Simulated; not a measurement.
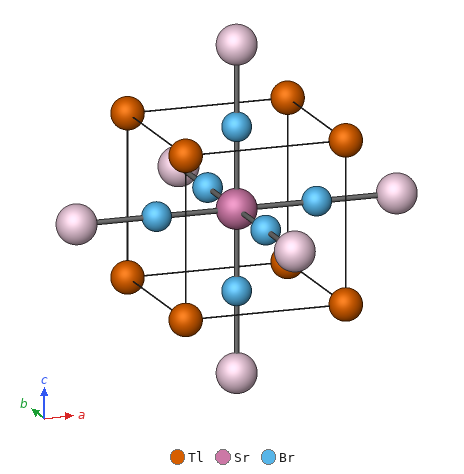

The figure gives a ball-and-stick picture of the atoms, viewed slightly off an axis. The wireframe shows the conventional unit cell. Neighbours across the faces are drawn wherever a bond reaches them, in fainter colours.

SrTlBr₃, cubic perovskite, space group Pm-3m (No. 221), a = 5.903 Å, b = 5.903 Å, c = 5.903 Å, α = 90.00°, β = 90.00°, γ = 90.00°. Origin of the cell: a structure type filled with these elements by a generator (whether the compound takes this form wasn't checked). Earlier steps of the study may have refined or changed the cell and positions. It was run through an electronic-structure code as a DFT input.

This one geometry was computed with an electronic-structure code (DFT, plane waves, PAW) at three levels of theory: PBE, r2SCAN and HSE06. It was relaxed beforehand with r2SCAN.

### How does the band gap change with the level of theory?

PBE: a gap of 3.16 eV, indirect; r2SCAN: a gap of 3.62 eV, indirect; HSE06: a gap of 4.23 eV, indirect.

### Collect the results in a table.

| level | cutoff (eV) | k-mesh of the run's cell | gap (eV) | pressure (GPa) |
| --- | --- | --- | --- | --- |
| PBE | 420 | 4×4×4 | 3.16 | 0.6 |
| r2SCAN | 500 | 4×4×4 | 3.62 | 0.0 |
| HSE06 | 420 | 4×4×4 | 4.23 | 0.4 |

Gaps are taken on the k-mesh, the band path or extra points of each run.

Wall time of the runs with 5 atoms in the input: PBE single point, 8.4 s; r2SCAN single point, 18 s; HSE06 single point, 7.7 min. They ran on 2 threads (processor not recorded). The times give a sense of scale, and aren't a controlled comparison. The program was a development build.
